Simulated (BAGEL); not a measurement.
**HF/STO-3G (density fitting with qzvpp-jkfit) run of C2H3BClF (SMILES B/C(F)=C\Cl)**

Aim: the vertical ionisation energy of C2H3BClF at HF/STO-3G (density fitting with qzvpp-jkfit), from 2 runs. 

Program for the calculation: BAGEL 1.2.2.

1 further run of the same task is left out (set aside as unsound or not needed).

## Step 1: The structure to begin with

C2H3BClF has 8 atoms, charge 0, and is taken as a singlet. SMILES: `B/C(F)=C\Cl`. The coordinates come from a GFN2-xTB relaxation.

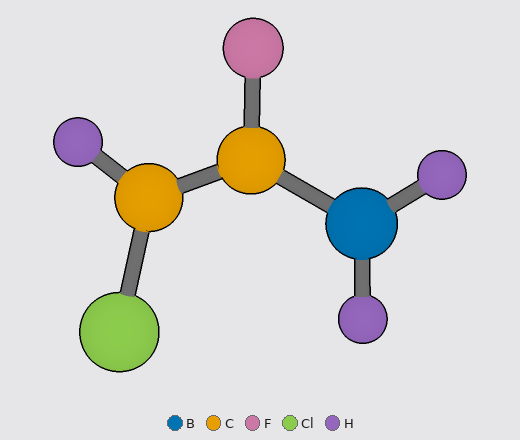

Viewed from a chosen angle; boron blue, carbon amber, fluorine pink, chlorine green, hydrogen purple.

## Step 2: The energy at HF/STO-3G (density fitting with qzvpp-jkfit)

Input file input.json:

```json
{ "bagel": [

{
  "title": "molecule",
  "basis": "sto-3g",
  "df_basis": "qzvpp-jkfit",
  "angstrom": true,
  "geometry": [
    { "atom": "B", "xyz": [    0.033020,    1.359770,   -0.083640 ] },
    { "atom": "C", "xyz": [    0.267800,   -0.084380,    0.395390 ] },
    { "atom": "F", "xyz": [    1.029460,   -0.261080,    1.514990 ] },
    { "atom": "C", "xyz": [   -0.169700,   -1.245090,   -0.126430 ] },
    { "atom": "Cl", "xyz": [   -1.135400,   -1.355620,   -1.511330 ] },
    { "atom": "H", "xyz": [    0.510690,    2.236830,    0.516170 ] },
    { "atom": "H", "xyz": [   -0.615970,    1.545930,   -1.032490 ] },
    { "atom": "H", "xyz": [    0.080090,   -2.196350,    0.327340 ] }
  ]
},
{ "title": "hf" },
{ "title": "print", "file": "orbitals.molden", "orbitals": true }

]}
```

Started as:

```bash
$ BAGEL_NUM_THREADS=1 BAGEL input.json > input.out
```

Log:

```text
* using 1 threads per process

  ===============================================================
  ===============================================================

  *** Geometry ***

  { "atom" : "B", "xyz" : [      0.062399,      2.569593,     -0.158057 ] },
  { "atom" : "C", "xyz" : [      0.506069,     -0.159455,      0.747179 ] },
  { "atom" : "F", "xyz" : [      1.945397,     -0.493370,      2.862916 ] },
  { "atom" : "C", "xyz" : [     -0.320687,     -2.352879,     -0.238918 ] },
  { "atom" : "Cl", "xyz" : [     -2.145595,     -2.561751,     -2.856000 ] },
  { "atom" : "H", "xyz" : [      0.965064,      4.226996,      0.975420 ] },
  { "atom" : "H", "xyz" : [     -1.164015,      2.921384,     -1.951123 ] },
  { "atom" : "H", "xyz" : [      0.151348,     -4.150500,      0.618583 ] },

  Number of auxiliary basis functions:      484

  Since a DF basis is specified, we compute 2- and 3-index integrals:
    o Being stored without compression. Storage requirement is 0.004 GB

  Number of basis functions:       32
  Number of electrons      :       46

    * METHOD: MOLECULE                             0.15

  *** RHF ***

  === Nuclear Repulsion ===
   189.0280994043

      * DIIS with orbital gradients will be used.

  === RHF iteration (sto-3g) ===
      0       -653.37119345          0.01659091           0.02
      1       -653.46851895          0.00532092           0.02
      2       -653.47867968          0.00149881           0.02
      3       -653.47975192          0.00053201           0.02
      4       -653.47986713          0.00013886           0.02
      5       -653.47987988          0.00002156           0.02
      6       -653.47988018          0.00000431           0.02
      7       -653.47988020          0.00000149           0.02
      8       -653.47988020          0.00000043           0.02
      9       -653.47988020          0.00000014           0.02
     10       -653.47988020          0.00000004           0.02
     11       -653.47988020          0.00000001           0.02
     12       -653.47988020          0.00000000           0.02
    * SCF iteration converged.

    * Permanent dipole moment:
           (   -0.164176,     0.025285,    -0.238742) a.u.

    * METHOD: HF                                   0.37

    * METHOD: PRINT                                0.00

  ===============================================================
```

Wall time 0.68 s (1 thread of Arm Neoverse V2, shared host).

## Step 3: The doublet cation, same level

Input file input.json:

```json
{ "bagel": [

{
  "title": "molecule",
  "basis": "sto-3g",
  "df_basis": "qzvpp-jkfit",
  "angstrom": true,
  "geometry": [
    { "atom": "B", "xyz": [       0.033020,       1.359770,      -0.083640 ] },
    { "atom": "C", "xyz": [       0.267800,      -0.084380,       0.395390 ] },
    { "atom": "F", "xyz": [       1.029460,      -0.261080,       1.514990 ] },
    { "atom": "C", "xyz": [      -0.169700,      -1.245090,      -0.126430 ] },
    { "atom": "Cl", "xyz": [      -1.135400,      -1.355620,      -1.511330 ] },
    { "atom": "H", "xyz": [       0.510690,       2.236830,       0.516170 ] },
    { "atom": "H", "xyz": [      -0.615970,       1.545930,      -1.032490 ] },
    { "atom": "H", "xyz": [       0.080090,      -2.196350,       0.327340 ] }
  ]
},

{ "title": "uhf", "charge": 1, "nopen": 1 },

{ "title": "print", "file": "orbitals.molden", "orbitals": true }

]}
```

Started as:

```bash
$ BAGEL_NUM_THREADS=1 BAGEL input.json > input.out
```

Log:

```text
* using 1 threads per process

  ===============================================================
  ===============================================================

  *** Geometry ***

  { "atom" : "B", "xyz" : [      0.062399,      2.569593,     -0.158057 ] },
  { "atom" : "C", "xyz" : [      0.506069,     -0.159455,      0.747179 ] },
  { "atom" : "F", "xyz" : [      1.945397,     -0.493370,      2.862916 ] },
  { "atom" : "C", "xyz" : [     -0.320687,     -2.352879,     -0.238918 ] },
  { "atom" : "Cl", "xyz" : [     -2.145595,     -2.561751,     -2.856000 ] },
  { "atom" : "H", "xyz" : [      0.965064,      4.226996,      0.975420 ] },
  { "atom" : "H", "xyz" : [     -1.164015,      2.921384,     -1.951123 ] },
  { "atom" : "H", "xyz" : [      0.151348,     -4.150500,      0.618583 ] },

  Number of auxiliary basis functions:      484

  Since a DF basis is specified, we compute 2- and 3-index integrals:
    o Being stored without compression. Storage requirement is 0.004 GB

  Number of basis functions:       32
  Number of electrons      :       46

    * METHOD: MOLECULE                             0.15

  *** Open-shell HF ***

  === Nuclear Repulsion ===
   189.0280994043

      * DIIS with orbital gradients will be used.

  === UHF iteration (sto-3g) ===
      0       -652.97521807          0.04841798           0.04
      1       -653.14776395          0.02531453           0.04
      2       -653.18803453          0.01175352           0.04
      3       -653.19836219          0.00117069           0.04
      4       -653.19881502          0.00037201           0.04
      5       -653.19890841          0.00024415           0.04
      6       -653.19897347          0.00016235           0.04
      7       -653.19900200          0.00010967           0.04
      8       -653.19901966          0.00005476           0.04
      9       -653.19902273          0.00004491           0.04
     10       -653.19902434          0.00003108           0.04
     11       -653.19902603          0.00001597           0.04
     12       -653.19902628          0.00000688           0.04
     13       -653.19902631          0.00000439           0.04
     14       -653.19902633          0.00000221           0.04
     15       -653.19902633          0.00000124           0.04
     16       -653.19902633          0.00000080           0.04
     17       -653.19902633          0.00000058           0.04
     18       -653.19902633          0.00000040           0.04
     19       -653.19902633          0.00000021           0.04
     20       -653.19902633          0.00000010           0.04
     21       -653.19902633          0.00000004           0.04
     22       -653.19902633          0.00000001           0.04
     23       -653.19902633          0.00000001           0.04
    * SCF iteration converged.

    * S^2 (UHF) is 0.7585

    * Permanent dipole moment:
           (   -0.462914,    -0.043154,    -0.664001) a.u.

    * METHOD: UHF                                  1.11

    * METHOD: PRINT                                0.00

  ===============================================================
```

It took 1.4 s on 1 thread of Arm Neoverse V2, shared host.

## Step 4: What came out

Level: HF/STO-3G (density fitting with qzvpp-jkfit).

| quantity | value |
| --- | --- |
| singlet C2H3BClF: total energy | -653.47988 Eh |
| singlet C2H3BClF: dipole moment | 0.74 D |
| singlet C2H3BClF: HOMO energy | -8.33 eV |
| singlet C2H3BClF: LUMO energy | 4.31 eV |
| singlet C2H3BClF: HOMO–LUMO gap | 12.63 eV |
| doublet cation: total energy | -653.19903 Eh |
| doublet cation: ⟨S²⟩ | 0.758 |
| vertical ionisation energy (to the doublet cation) | 7.642 eV |

**Reading.** The vertical ionisation energy comes to 7.64 eV (176 kcal/mol). −ε(HOMO) before ionisation, 8.33 eV, is 0.69 eV above this ionisation energy. In a minimal basis such a difference can be off by several eV, whatever the method.
